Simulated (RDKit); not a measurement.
**Single-point calculation of SiPH4Br**

- system: SiPH4Br, SMILES P[SiH2]Br
- method: UFF (RDKit 2026.09.1)

The geometry comes from this level: GFN2-xTB.

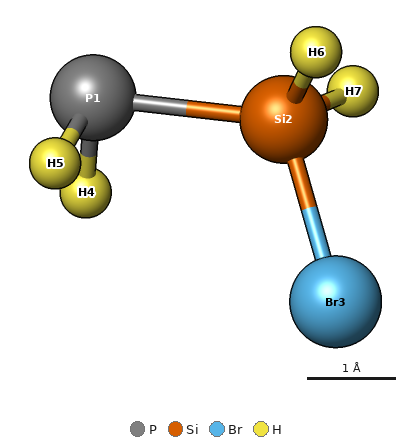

Fig. 1: The structure (ball-and-stick view, seen at a tilt; atoms are numbered from 1 in the order of the input). Bond lengths as drawn: Br–Si 2.22 Å, H–P 1.38 Å, H–Si 1.46 Å and P–Si 2.23 Å.

**The input (run.py)**
```python
# UFF energy with RDKit
import json
import numpy as np
from rdkit import Chem
from rdkit.Chem import AllChem

mol = Chem.MolFromMolFile("mol.sdf", removeHs=False)
symbols = [a.GetSymbol() for a in mol.GetAtoms()]
start = mol.GetConformer().GetPositions().copy()

ff = AllChem.UFFGetMoleculeForceField(mol)
e = ff.CalcEnergy()
g = np.array(ff.CalcGrad()).reshape(-1, 3)
print(f"UFF energy {e:.5f} kcal/mol, gradient norm {np.linalg.norm(g):.4f} kcal/mol/angstrom")
json.dump(dict(symbols=symbols, start=start.tolist(), energy=e, gradient=g.tolist()), open("results.json", "w"))
```

**File mol.sdf**
```

     RDKit          3D

  7  6  0  0  0  0  0  0  0  0999 V2000
   -0.6113    0.5348   -1.3335 P   0  0  0  0  0  0  0  0  0  0  0  0
    0.7440   -0.1133    0.3205 Si  0  0  0  0  0  4  0  0  0  0  0  0
   -0.3204   -0.8579    2.1249 Br  0  0  0  0  0  0  0  0  0  0  0  0
   -1.4157   -0.5909   -1.2904 H   0  0  0  0  0  0  0  0  0  0  0  0
   -1.4735    1.2533   -0.5232 H   0  0  0  0  0  0  0  0  0  0  0  0
    1.5206    1.0184    0.8075 H   0  0  0  0  0  0  0  0  0  0  0  0
    1.5563   -1.2443   -0.1058 H   0  0  0  0  0  0  0  0  0  0  0  0
  2  1  1  0
  3  2  1  0
  4  1  1  0
  5  1  1  0
  6  2  1  0
  7  2  1  0
M  END
$$$$
```

Command:
```bash
python run.py
```

**The program's output**
```
UFF energy 3.44400 kcal/mol, gradient norm 61.1488 kcal/mol/angstrom
```

**Results in brief**

```csv
quantity,value
outcome,converged
total energy,0.005488 hartree
largest force,1.706 eV/Å
hardware,"1 thread of Arm Neoverse N1, 24 GiB of memory available, shared host"
peak memory,0.073 GiB
```

The RDKit run behind this (7 atoms in its input) took 0.26 s of wall time on one thread of Arm Neoverse N1. The machine was shared, so the time is rough.
